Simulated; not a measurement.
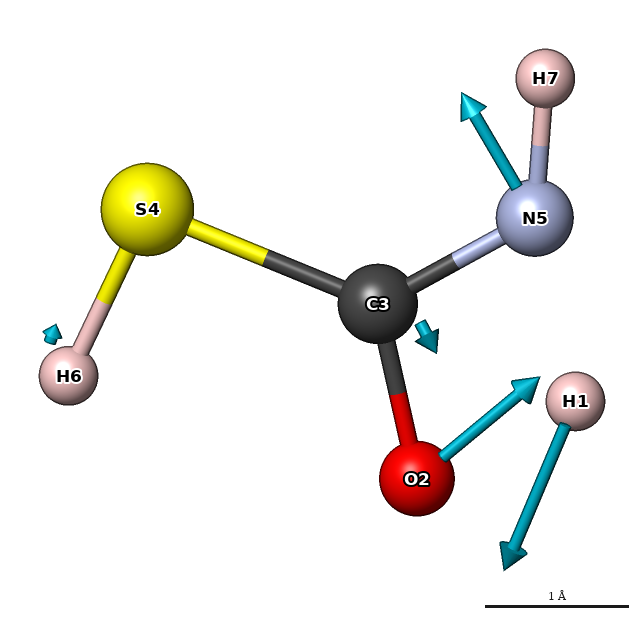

Arrows show the forces on the atoms, 3 Å of arrow for 1 eV/Å; forces under a tenth of the largest aren't drawn. Level of theory: PBE0-D4/def2-SVP.

Q: On which atom is the force largest, and how large is it?

A: On H1: 0.39 eV/Å.

List the force components in the frame of the picture (x right, y up, z towards the viewer), in eV/Å.

```json
{"atom": "H1", "Fx": "−0.14", "Fy": "−0.34", "Fz": "−0.11"}
{"atom": "O2", "Fx": "0.23", "Fy": "0.19", "Fz": "0.08"}
{"atom": "C3", "Fx": "0.04", "Fy": "−0.07", "Fz": "0.01"}
{"atom": "S4", "Fx": "−0.02", "Fy": "−0.02", "Fz": "−0.01"}
{"atom": "N5", "Fx": "−0.13", "Fy": "0.22", "Fz": "0.03"}
{"atom": "H6", "Fx": "0.01", "Fy": "0.04", "Fz": "0.01"}
{"atom": "H7", "Fx": "0.01", "Fy": "−0.02", "Fz": "0.00"}
```

The PBE0-D4/def2-SVP run behind this (7 atoms in its input) took 36 s (wall time) on 2 threads of Arm Neoverse V1. The host was shared, so the time is rough. The program was a development build.
